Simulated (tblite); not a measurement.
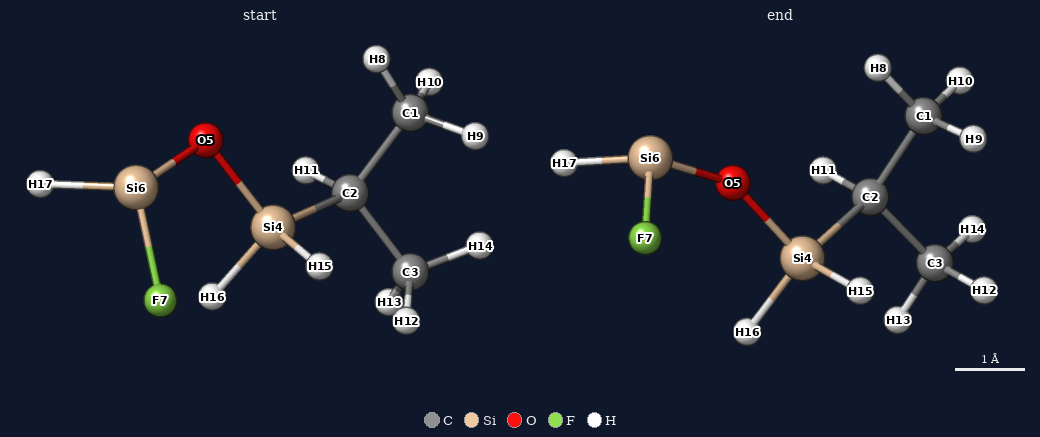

The structure of C₃H₁₀FOSi₂ (multiplicity 2) before (left) and after (right) a relaxation, at one scale.

Style: ball-and-stick. Shown from a free direction.

The calculation used GFN2-xTB geometry optimisation, gas phase in tblite 0.8.0. 

### Describe what moved and what it gained.

The energy falls by 112.1 kJ/mol in 88 geometry steps. F7 moves most after the best rigid fit: 1.31 Å. By element the largest moves are F 1.31 Å, H 1.06 Å, O 0.64 Å, Si 0.48 Å, C 0.35 Å. Among the contacts that change: Si4–Si6 2.746 → 3.127 Å, O5–Si6 1.723 → 1.609 Å, Si4–O5 1.717 → 1.631 Å, Si6–F7 1.701 → 1.619 Å. Among the angles between lasting bonds that change: Si4–O5–Si6 106.0° → 149.7°, C2–Si4–O5 113.4° → 106.2°, H8–C1–H9 113.8° → 108.3°. Among other motions, groups turn about C2–C3 by about 45°, C1–C2 by about 20°, O5–Si6 by about 20°.

The GFN2-xTB geometry optimisation behind this (17 atoms in its input) took 1.1 s of wall time on one thread of Intel Xeon Platinum 8259CL, with a peak memory of 0.18 GiB. The host was shared, so the time is rough.
